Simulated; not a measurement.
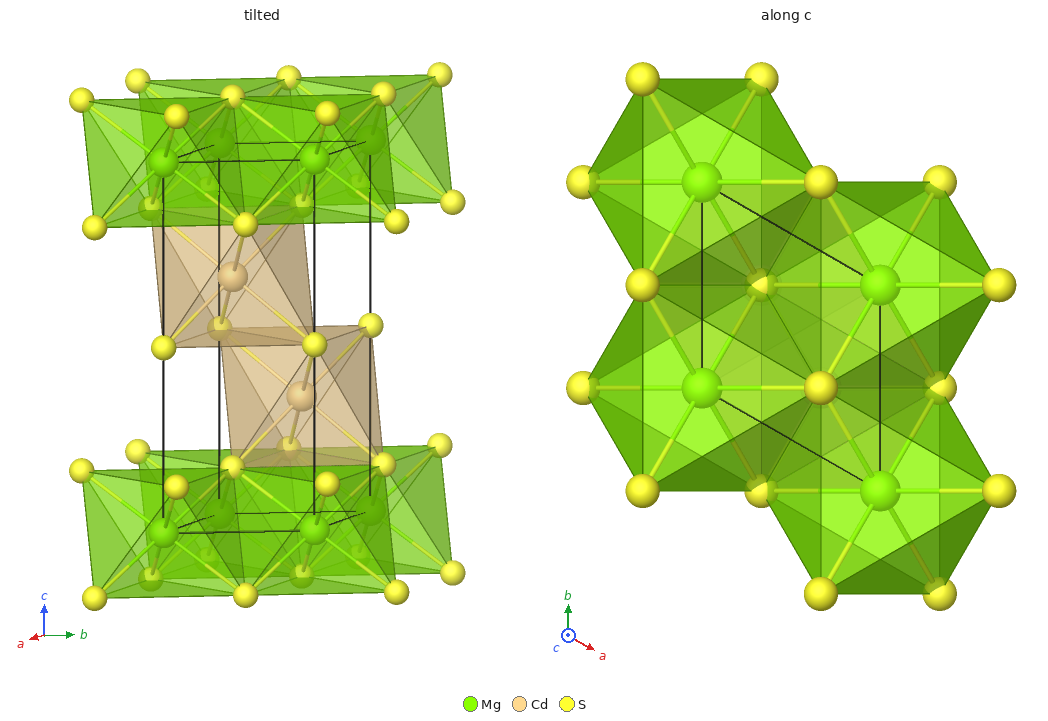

View slightly off an axis and along the c axis, drawn as a polyhedral model. The parallelepiped is the conventional unit cell. Some atoms of the next cells are drawn as well.

MgCd2S3, space group P-3m1 (No. 164), a = 3.827 Å, b = 3.827 Å, c = 9.381 Å, α = 90.00°, β = 90.00°, γ = 120.00°. The structure was taken from a structure type filled with these elements by a generator (whether the compound takes this form wasn't checked). Earlier steps of the study, as a rule a relaxation of our own, may have changed the cell and positions, so they can lie some per cent off the listed ones. It went into a calculation with the program.

This one geometry was computed with an electronic-structure code (DFT, plane waves, PAW) at three levels of theory: LDA, r2SCAN and PBE.

Question: Which level gives the highest pressure at this volume, and what does that say about its equilibrium volume?

Answer: Highest: PBE (0.0 GPa), which points to the largest equilibrium volume. Lowest, with the smallest volume: LDA (-5.8 GPa). Levels within 0.5 GPa of each other can't be told apart.

Question: How does the band gap change with the level of theory?

Answer: LDA: a gap of 0.65 eV, indirect; PBE: a gap of 0.92 eV, indirect; r2SCAN: a gap of 1.43 eV, indirect.

Question: Collect the results in a table.

Answer:
| level | cutoff (eV) | k-mesh of the run's cell | gap (eV) | pressure (GPa) |
| --- | --- | --- | --- | --- |
| LDA | 420 | 12×12×4 | 0.65 | -5.8 |
| r2SCAN | 500 | 12×12×4 | 1.43 | -1.6 |
| PBE | 420 | 12×12×4 | 0.92 | 0.0 |

Gaps are taken on the k-mesh, the band path or extra points of each run.

Wall time of the runs with 6 atoms in the input: LDA single point, 3.2 min; PBE single point, 3.6 min; r2SCAN single point, 5.4 min. They ran on one thread of Intel Xeon at 2.5 GHz (Skylake/Cascade Lake). Launch command: `dft run input.yaml --threads 1 --pin off --max-ram 2560MiB --backend cpu --events-out ev --progress --plain --runs-dir out`. This isn't a like-for-like benchmark. The hosts were shared with other jobs. The program was a development build.
